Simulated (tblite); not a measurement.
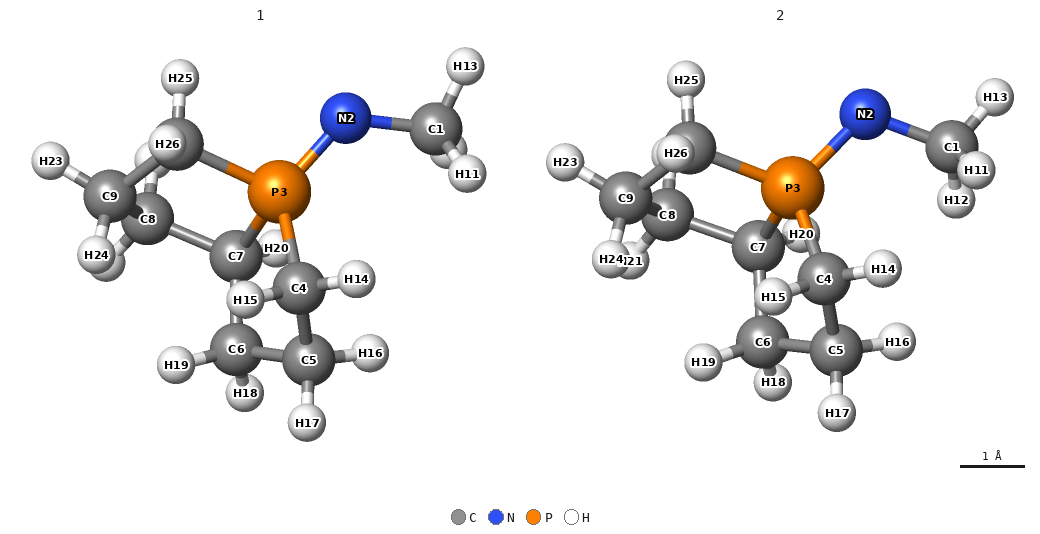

Two geometries of C$_{8}$H$_{16}$NP, drawn at one scale. One is the start of a relaxation, the other its converged end. The picture is a ball-and-stick view, seen face on.

Method: GFN2-xTB geometry optimisation, gas phase in tblite 0.8.0. 

Which one is relaxed?

Answer. Structure 1 is the relaxed one. The atom that moves furthest after the best rigid fit is an H atom (0.85 Å). Largest moves by element: H 0.85 Å, C 0.29 Å, N 0.20 Å, P 0.16 Å. Some distances before and after: N–P 1.679 → 1.561 Å, C–P 1.762 → 1.870 Å, C–P 1.784 → 1.827 Å, C–P 1.847 → 1.885 Å. Bond angles that change, for instance: N–P–C 109.1° → 124.6°, C–N–P 114.2° → 125.5°, N–P–C 115.6° → 107.7°. The energy falls by 14.8 kcal/mol in 99 geometry steps. Cost: 0.84 s on 1 thread of Arm Neoverse V2, on a shared host.
